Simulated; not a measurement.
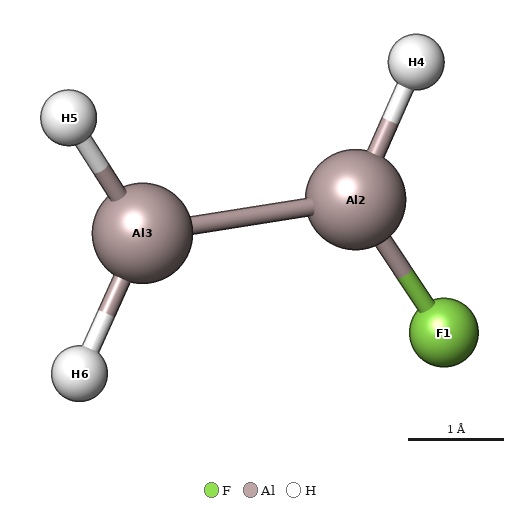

Figure 1. The input geometry (ball-and-stick view, seen at a tilt; atoms are numbered from 1 in the order of the input). Sticks mark near contacts. Bond lengths as drawn: Al–Al 2.48 Å, Al–F 1.82 Å and Al–H 1.58 to 1.62 Å.

## Geometry relaxation of Al2H3F (part 1 of 2)

System: Al2H3F.
Method: MP2/6-31G, RHF.

The geometry: force field. Figures and captions count atoms from 1; the log counts them from 0 in places.

Input file:
```yaml
crystal:
  periodic: [false, false, false]
  atoms:
    - {symbol: F, position_ang: [-0.891900, -2.142800, 1.281400]}
    - {symbol: Al, position_ang: [-0.504400, -1.119600, -0.176100]}
    - {symbol: Al, position_ang: [0.469300, 1.143100, 0.099900]}
    - {symbol: H, position_ang: [-0.680100, -1.685300, -1.645400]}
    - {symbol: H, position_ang: [0.894000, 2.004500, -1.185200]}
    - {symbol: H, position_ang: [0.755200, 1.736200, 1.579200]}
basis:
  gaussian:
    orbitals: 6-31G
relax: {}
correlation:
  method: mp2
```

Hardware: 1 thread of Intel Xeon (Emerald Rapids), 450 GiB of memory available, shared host.

Launched with:
```bash
dft run job.yaml --threads 1 --pin off --max-ram 2610MiB --events-out events.jsonl --progress --plain --runs-dir runs
```

What the program printed:
```
The last accepted step is kept in runs//last_step.txt (removed where the run ends without a failure and the disk answers)
Functional definition: HF
  name "HF"
  exchange = exact_x
  correlation = 0
these checks for a lower state are left out or cut short: cluster_reference
486 factors; integrals over basis functions are off by at most 1.3e-4 eV
mean field evaluation 1: about -15915.2508 eV, gradient 3.1e1 eV
mean field evaluation 2: about -15915.2532 eV, gradient 3.1e1 eV
mean field evaluation 4: about -15917.4753 eV, gradient 1.7e0 eV
mean field evaluation 8: about -15917.5032 eV, gradient 7.4e-3 eV
mean field -15917.50324547 eV, -584.9574549998 hartree, gradient 2.2e-6 eV, S^2 0.000000; 0 other end points of the search recorded, 0 dependent functions left out
11 core orbitals not correlated: weight in the atoms' cores, before any rotation towards them, 1.000 or more for the frozen orbitals, at most 0.000 for the correlated occupied ones
reference -15917.50324547 eV, -584.9574549998 hartree; 8, 8 occupied and 22, 22 virtual orbitals, 486 factors
second order -5.35073537 eV of doubles, -0.00000000 eV of singles
the calculation of the forces begins
relax step   1: F+E_penalty+E_count = -15922.85398084 eV  Δ(F+E_penalty+E_count) = +0.000e0 eV  max|allowed force component| = 1.651e0 eV/Å  Δτ_max = 0.0000 Å  (42 SCF iters, accepted)
these checks for a lower state are left out or cut short: starts, cluster_reference, orbital_swaps, neighbouring_geometries, increment
486 factors; integrals over basis functions are off by at most 1.3e-4 eV
mean field evaluation 16: about -15917.7355 eV, gradient 2.6e-2 eV
mean field -15917.73837414 eV, -584.9660958190 hartree, gradient 1.7e-6 eV, S^2 0.000000; 0 other end points of the search recorded, 0 dependent functions left out
[... from here on the field's lines of each further geometry are left out, up to the last ...]
relax step   2: F+E_penalty+E_count = -15923.07378275 eV  Δ(F+E_penalty+E_count) = -2.198e-1 eV  max|allowed force component| = 8.398e-1 eV/Å  Δτ_max = 0.1963 Å  (35 SCF iters, accepted)
relax step   3: F+E_penalty+E_count = -15923.10227454 eV  Δ(F+E_penalty+E_count) = -2.849e-2 eV  max|allowed force component| = 1.616e-1 eV/Å  Δτ_max = 0.0626 Å  (34 SCF iters, accepted)
relax step   4: F+E_penalty+E_count = -15923.10516592 eV  Δ(F+E_penalty+E_count) = -2.891e-3 eV  max|allowed force component| = 6.817e-2 eV/Å  Δτ_max = 0.0303 Å  (33 SCF iters, accepted)
relax step   5: F+E_penalty+E_count = -15923.10570602 eV  Δ(F+E_penalty+E_count) = -5.401e-4 eV  max|allowed force component| = 1.079e-2 eV/Å  Δτ_max = 0.0121 Å  (33 SCF iters, accepted)
relax step   6: F+E_penalty+E_count = -15923.10574992 eV  Δ(F+E_penalty+E_count) = -4.390e-5 eV  max|allowed force component| = 2.163e-3 eV/Å  Δτ_max = 0.0055 Å  (27 SCF iters, accepted)
relax step   7: F+E_penalty+E_count = -15923.10576553 eV  Δ(F+E_penalty+E_count) = -1.560e-5 eV  max|allowed force component| = 4.857e-3 eV/Å  Δτ_max = 0.0043 Å  (27 SCF iters, accepted)
relax step   8: F+E_penalty+E_count = -15923.10578818 eV  Δ(F+E_penalty+E_count) = -2.266e-5 eV  max|allowed force component| = 6.358e-3 eV/Å  Δτ_max = 0.0044 Å  (27 SCF iters, accepted)
relax step   9: F+E_penalty+E_count = -15923.10582428 eV  Δ(F+E_penalty+E_count) = -3.609e-5 eV  max|allowed force component| = 7.963e-3 eV/Å  Δτ_max = 0.0054 Å  (34 SCF iters, accepted)
relax step  10: F+E_penalty+E_count = -15923.10588190 eV  Δ(F+E_penalty+E_count) = -5.762e-5 eV  max|allowed force component| = 1.013e-2 eV/Å  Δτ_max = 0.0069 Å  (34 SCF iters, accepted)
relax step  11: F+E_penalty+E_count = -15923.10597414 eV  Δ(F+E_penalty+E_count) = -9.225e-5 eV  max|allowed force component| = 1.285e-2 eV/Å  Δτ_max = 0.0087 Å  (33 SCF iters, accepted)
relax step  12: F+E_penalty+E_count = -15923.10612202 eV  Δ(F+E_penalty+E_count) = -1.479e-4 eV  max|allowed force component| = 1.632e-2 eV/Å  Δτ_max = 0.0111 Å  (33 SCF iters, accepted)
relax step  13: F+E_penalty+E_count = -15923.10635893 eV  Δ(F+E_penalty+E_count) = -2.369e-4 eV  max|allowed force component| = 2.068e-2 eV/Å  Δτ_max = 0.0141 Å  (34 SCF iters, accepted)
relax step  14: F+E_penalty+E_count = -15923.10673701 eV  Δ(F+E_penalty+E_count) = -3.781e-4 eV  max|allowed force component| = 2.612e-2 eV/Å  Δτ_max = 0.0178 Å  (34 SCF iters, accepted)
relax step  15: F+E_penalty+E_count = -15923.10733440 eV  Δ(F+E_penalty+E_count) = -5.974e-4 eV  max|allowed force component| = 3.280e-2 eV/Å  Δτ_max = 0.0224 Å  (34 SCF iters, accepted)
relax step  16: F+E_penalty+E_count = -15923.10826179 eV  Δ(F+E_penalty+E_count) = -9.274e-4 eV  max|allowed force component| = 4.081e-2 eV/Å  Δτ_max = 0.0278 Å  (34 SCF iters, accepted)
relax step  17: F+E_penalty+E_count = -15923.10966319 eV  Δ(F+E_penalty+E_count) = -1.401e-3 eV  max|allowed force component| = 5.313e-2 eV/Å  Δτ_max = 0.0339 Å  (33 SCF iters, accepted)
relax step  18: F+E_penalty+E_count = -15923.11170497 eV  Δ(F+E_penalty+E_count) = -2.042e-3 eV  max|allowed force component| = 6.761e-2 eV/Å  Δτ_max = 0.0403 Å  (34 SCF iters, accepted)
relax step  19: F+E_penalty+E_count = -15923.11454857 eV  Δ(F+E_penalty+E_count) = -2.844e-3 eV  max|allowed force component| = 8.310e-2 eV/Å  Δτ_max = 0.0467 Å  (34 SCF iters, accepted)
relax step  20: F+E_penalty+E_count = -15923.11830925 eV  Δ(F+E_penalty+E_count) = -3.761e-3 eV  max|allowed force component| = 9.775e-2 eV/Å  Δτ_max = 0.0524 Å  (34 SCF iters, accepted)
relax step  21: F+E_penalty+E_count = -15923.12301199 eV  Δ(F+E_penalty+E_count) = -4.703e-3 eV  max|allowed force component| = 1.095e-1 eV/Å  Δτ_max = 0.0570 Å  (34 SCF iters, accepted)
relax step  22: F+E_penalty+E_count = -15923.12856072 eV  Δ(F+E_penalty+E_count) = -5.549e-3 eV  max|allowed force component| = 1.167e-1 eV/Å  Δτ_max = 0.0603 Å  (34 SCF iters, accepted)
relax step  23: F+E_penalty+E_count = -15923.14493067 eV  Δ(F+E_penalty+E_count) = -1.637e-2 eV  max|allowed force component| = 2.435e-1 eV/Å  Δτ_max = 0.1987 Å  (41 SCF iters, accepted)
relax step  24: F+E_penalty+E_count = -15923.14342183 eV  Δ(F+E_penalty+E_count) = +1.509e-3 eV  max|allowed force component| = 4.921e-1 eV/Å  Δτ_max = 0.1911 Å  (39 SCF iters, rejected (line search))
relax step  25: F+E_penalty+E_count = -15923.15902304 eV  Δ(F+E_penalty+E_count) = -1.409e-2 eV  max|allowed force component| = 1.231e-1 eV/Å  Δτ_max = 0.0955 Å  (34 SCF iters, accepted)
relax step  26: F+E_penalty+E_count = -15923.16900525 eV  Δ(F+E_penalty+E_count) = -9.982e-3 eV  max|allowed force component| = 6.348e-2 eV/Å  Δτ_max = 0.1000 Å  (33 SCF iters, accepted)
relax step  27: F+E_penalty+E_count = -15923.17469079 eV  Δ(F+E_penalty+E_count) = -5.686e-3 eV  max|allowed force component| = 1.549e-1 eV/Å  Δτ_max = 0.1478 Å  (33 SCF iters, accepted)
relax step  28: F+E_penalty+E_count = -15923.16372692 eV  Δ(F+E_penalty+E_count) = +1.096e-2 eV  max|allowed force component| = 5.432e-1 eV/Å  Δτ_max = 0.1938 Å  (38 SCF iters, rejected (line search))
relax step  29: F+E_penalty+E_count = -15923.18180528 eV  Δ(F+E_penalty+E_count) = -7.114e-3 eV  max|allowed force component| = 6.684e-2 eV/Å  Δτ_max = 0.0969 Å  (32 SCF iters, accepted)
relax step  30: F+E_penalty+E_count = -15923.18184598 eV  Δ(F+E_penalty+E_count) = -4.070e-5 eV  max|allowed force component| = 9.109e-2 eV/Å  Δτ_max = 0.0565 Å  (31 SCF iters, accepted)
11 core orbitals not correlated: weight in the atoms' cores, before any rotation towards them, 1.000 or more for the frozen orbitals, at most 0.000 for the correlated occupied ones
reference -15917.86865670 eV, -584.9708836149 hartree; 8, 8 occupied and 22, 22 virtual orbitals, 486 factors
second order -5.31493713 eV of doubles, -0.00000000 eV of singles
the calculation of the forces begins
relax step  31: F+E_penalty+E_count = -15923.18359383 eV  Δ(F+E_penalty+E_count) = -1.748e-3 eV  max|allowed force component| = 2.610e-3 eV/Å  Δτ_max = 0.0219 Å  (31 SCF iters, accepted)
these checks for a lower state are left out or cut short: cluster_reference
486 factors; integrals over basis functions are off by at most 1.2e-4 eV
mean field evaluation 288: about -15915.7203 eV, gradient 3.0e1 eV
```

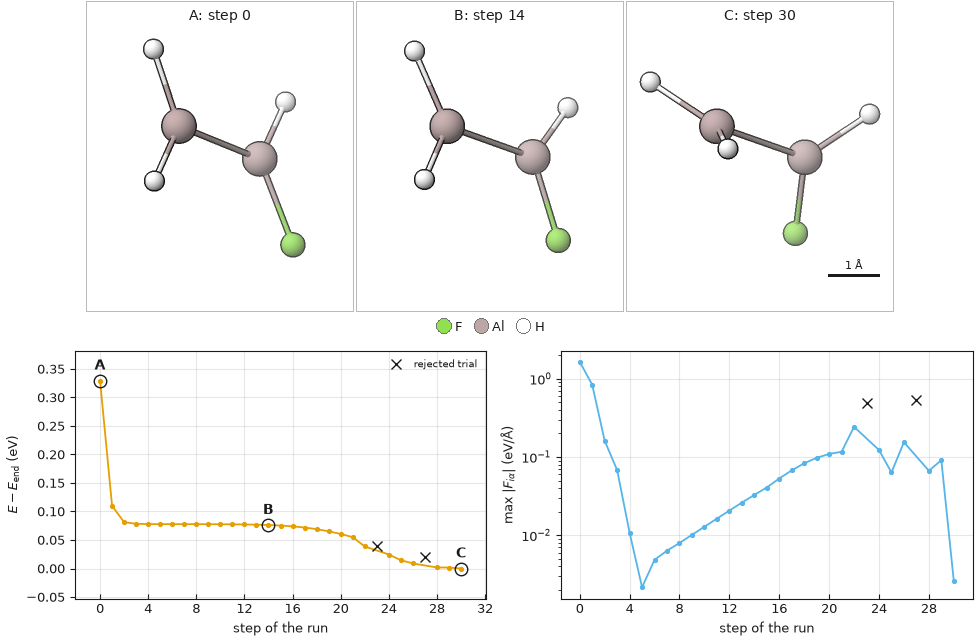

Figure 2. Frames of the relaxation (ball-and-stick view, seen at a tilt) above the curves, on which the letters mark them (the first geometry is step 0 here and step 1 in the log).

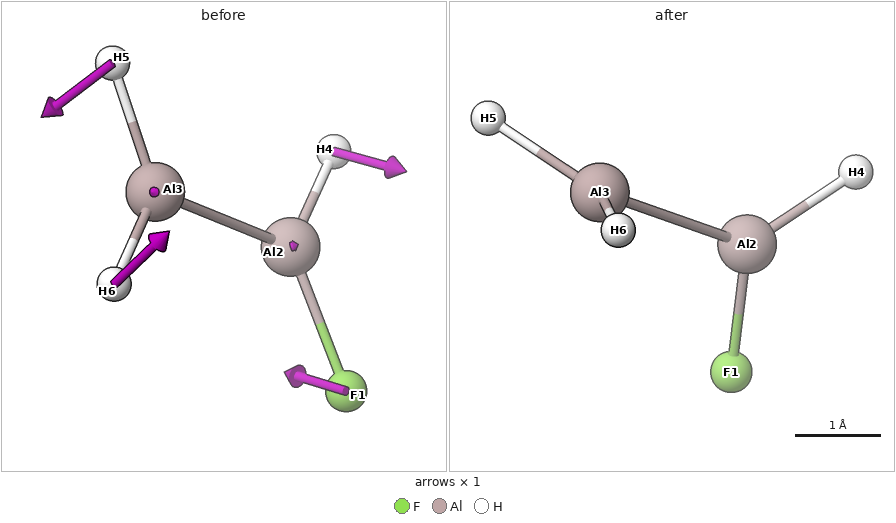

Figure 3. Before (left) and after (right) the relaxation, at one scale (ball-and-stick view, seen at a tilt). The pink arrows give the displacements, at true length. The energy falls by 0.330 eV in 30 geometry steps. The largest force component goes from 1.7 to 0.0026 eV/Å. The line search rejected the trial steps at points 23, 27 (counted from 0) and went back. The largest move after the best rigid fit is that of H5, 1.14 Å. By element the largest moves are H 1.14 Å, F 1.07 Å, Al 0.11 Å. Distances before and after: Al2–Al3 2.479 → 2.603 Å, F1–Al2 1.822 → 1.733 Å, Al2–H4 1.584 → 1.616 Å, Al3–H5 1.604 → 1.618 Å. Among the angles that change: Al3–Al2–H4 118.2° → 128.5°, F1–Al2–H4 121.2° → 113.1°, F1–Al2–Al3 120.5° → 118.4°. (Atoms are counted from 1 in the order of the input.)

```
mean field -15917.86865670 eV, -584.9708836149 hartree, gradient 2.2e-6 eV, S^2 0.000000; 1 other end points of the search recorded, 0 dependent functions left out
11 core orbitals not correlated: weight in the atoms' cores, before any rotation towards them, 1.000 or more for the frozen orbitals, at most 0.000 for the correlated occupied ones
reference -15917.86865670 eV, -584.9708836149 hartree; 8, 8 occupied and 22, 22 virtual orbitals, 486 factors
second order -5.31493713 eV of doubles, -0.00000000 eV of singles
the calculation of the forces begins
Total energy: -15923.18359383 eV, -585.1662039518 hartree
Atom 0 at    -1.800307    -1.673195     0.761730 Å, force    -0.001334     0.001703    -0.001043 eV/Å
Atom 1 at    -0.447274    -1.186779    -0.205649 Å, force     0.000235    -0.001076     0.002610 eV/Å
Atom 2 at     0.530196     1.199534     0.145928 Å, force     0.000280    -0.001481    -0.000421 eV/Å
Atom 3 at     0.040536    -2.332672    -1.235700 Å, force     0.002259     0.002384     0.000308 eV/Å
Atom 4 at     0.021248     2.451550    -0.743628 Å, force    -0.002409     0.000940    -0.000677 eV/Å
Atom 5 at     1.697701     1.477662     1.231119 Å, force     0.000970    -0.002471    -0.000777 eV/Å
Dipole moment:     0.353491     0.208290    -0.210799 e Å
Checks for a lower state left out: cluster_reference
```

Trajectory as extended XYZ (Å, eV, eV/Å), 31 frames, from step=1 to step=31:
```
6
Properties=species:S:1:pos:R:3:forces:R:3 step=1 energy=-15922.85398
F    -0.8919   -2.1428    1.2814    0.3043   0.8921  -1.6511
Al   -0.5044   -1.1196   -0.1761   -0.4995  -1.4109   1.5194
Al    0.4693    1.1431    0.0999    0.3915   0.8383   0.5516
H    -0.6801   -1.6853   -1.6454   -0.2583  -0.5717  -0.2272
H     0.8940    2.0045   -1.1852    0.0302   0.1205  -0.1283
H     0.7552    1.7362    1.5792    0.0317   0.1317  -0.0645
6
Properties=species:S:1:pos:R:3:forces:R:3 step=2 energy=-15923.07378
F    -0.9175   -2.1733    1.1881    0.2211   0.5626  -0.8398
Al   -0.4969   -1.1578   -0.2097   -0.1970  -0.5267   0.7795
Al    0.5126    1.2225    0.1638    0.0084  -0.0992  -0.0320
H    -0.7628   -1.8632   -1.6382   -0.0476  -0.0789   0.0420
H     0.9045    2.0535   -1.1669    0.0107   0.0780   0.0301
H     0.8022    1.8544    1.6168    0.0045   0.0641   0.0202
6
Properties=species:S:1:pos:R:3:forces:R:3 step=3 energy=-15923.10227
F    -0.9039   -2.1142    1.1728   -0.0540  -0.1265   0.0464
Al   -0.4896   -1.1810   -0.2192    0.0674   0.1616  -0.0809
Al    0.5237    1.2008    0.1571    0.0142   0.0358  -0.0127
H    -0.7862   -1.9049   -1.6325   -0.0275  -0.0671   0.0462
H     0.9069    2.0914   -1.1418    0.0036   0.0079   0.0287
H     0.7913    1.8441    1.6174   -0.0037  -0.0117  -0.0276
6
Properties=species:S:1:pos:R:3:forces:R:3 step=4 energy=-15923.10517
F    -0.9117   -2.1334    1.1663    0.0070   0.0226  -0.0289
Al   -0.4900   -1.1744   -0.2141   -0.0072  -0.0362  -0.0617
Al    0.5270    1.2117    0.1451    0.0028   0.0115   0.0355
H    -0.7923   -1.9245   -1.6188    0.0024   0.0136   0.0682
H     0.9186    2.1190   -1.1373   -0.0047  -0.0099   0.0028
H     0.7905    1.8378    1.6126   -0.0002  -0.0015  -0.0158
6
Properties=species:S:1:pos:R:3:forces:R:3 step=5 energy=-15923.10571
F    -0.9117   -2.1218    1.1630    0.0022  -0.0033  -0.0009
Al   -0.4847   -1.1754   -0.2231   -0.0099   0.0108  -0.0004
Al    0.5271    1.2117    0.1481    0.0065  -0.0055   0.0007
H    -0.7958   -1.9339   -1.6149    0.0037  -0.0054   0.0008
H     0.9154    2.1198   -1.1340   -0.0019   0.0021  -0.0010
H     0.7919    1.8357    1.6147   -0.0008   0.0012   0.0008
```

Run time: the run behind this (6 atoms in its input) needed 20 s of wall time on one thread of Intel Xeon Platinum 8559C (Emerald Rapids). The machine was shared, and the program was a development build.
